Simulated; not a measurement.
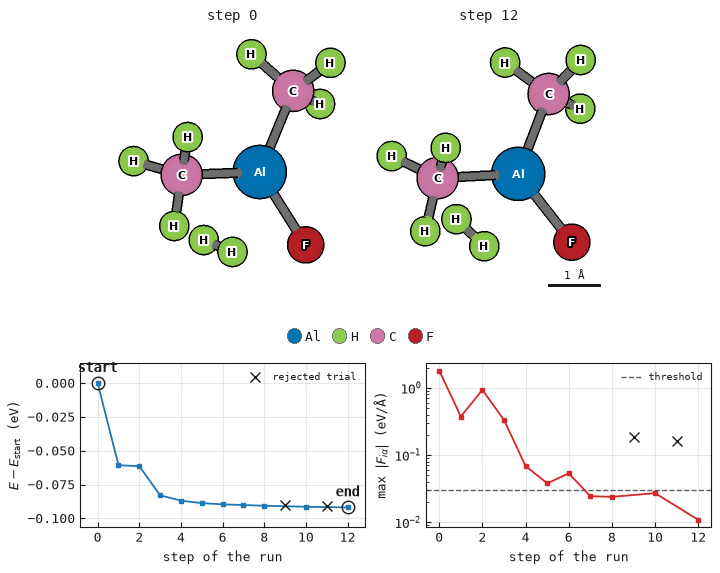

First and last geometry of a relaxation of C2H8AlF, with the history of the run. A ball-and-stick model, seen from a free direction.

The run was meant to prepare an end point of a later path (reaction) calculation, from a guessed geometry; whether the relaxed structure still is that end point isn't judged here.

Theory: RKS PBE-D4/def2-SVP.

Input
```yaml
crystal:
  periodic: [false, false, false]
  atoms:
    - { symbol: Al, position_ang: [0.008413, 0.749098, -0.477568] }
    - { symbol: H, position_ang: [0.024779, -0.017357, 2.171678] }
    - { symbol: C, position_ang: [1.74401, 0.018712, -1.002211] }
    - { symbol: H, position_ang: [1.712334, -1.080919, -1.149232] }
    - { symbol: H, position_ang: [2.067019, 0.459983, -1.970643] }
    - { symbol: H, position_ang: [2.538255, 0.248389, -0.262591] }
    - { symbol: C, position_ang: [-1.734273, 0.040177, -1.004632] }
    - { symbol: H, position_ang: [-1.875998, -0.993191, -0.620269] }
    - { symbol: H, position_ang: [-2.57796, 0.656606, -0.633621] }
    - { symbol: H, position_ang: [-1.823033, -0.0262, -2.110455] }
    - { symbol: F, position_ang: [0.026137, 2.176073, 0.436088] }
    - { symbol: H, position_ang: [0.027318, 0.66673, 1.933957] }
basis:
  gaussian: { orbitals: def2-SVP }
hamiltonian:
  xc: pbe
  dispersion: d4
relax:
  f_tol: 0.03
  max_steps: 50
output:
  orbitals: {}
```

Command:
```bash
dft run input.yaml --threads 2 --pin off --max-ram 3072MiB --backend cpu --events-out ev --progress --plain --runs-dir out
```

Q: Did the run converge, and what did it change?

A: It converged. The largest move after the best rigid fit is that of H2, 0.51 Å. Largest moves by element: H 0.51 Å, F 0.31 Å, C 0.10 Å, Al 0.06 Å. Among the contacts that change: Al1–H12 2.413 → 2.320 Å, H2–H12 0.724 → 0.773 Å. Over 10 accepted moves (12 points after the start) the energy falls by 0.092 eV. Largest force component: 1.8 eV/Å at the start, 0.011 eV/Å at the end. The line search rejected the trial steps at points 9, 11 of the run, counted from 0. The forces were under the threshold at step 7 (counted from 0), but the run went on from there.

| step | E − E(0), eV | largest force component, eV/Å | note |
| --- | --- | --- | --- |
| 0 | 0.0000 | 1.8032 |  |
| 1 | -0.0608 | 0.3748 |  |
| 2 | -0.0615 | 0.9333 |  |
| 3 | -0.0830 | 0.3321 |  |
| 4 | -0.0869 | 0.0687 |  |
| 5 | -0.0888 | 0.0380 |  |
| 6 | -0.0897 | 0.0534 |  |
| 7 | -0.0902 | 0.0245 |  |
| 8 | -0.0907 | 0.0239 |  |
| 9 | -0.0904 | 0.1840 | rejected |
| 10 | -0.0915 | 0.0271 |  |
| 11 | -0.0912 | 0.1643 | rejected |
| 12 | -0.0920 | 0.0109 |  |

Cost: the PBE-D4/def2-SVP relaxation behind this (12 atoms in its input) needed 24 s on 2 threads of Intel Xeon Platinum 8259CL (Skylake/Cascade Lake), with a peak memory of 0.14 GiB. The host was shared, and the program was a development build.
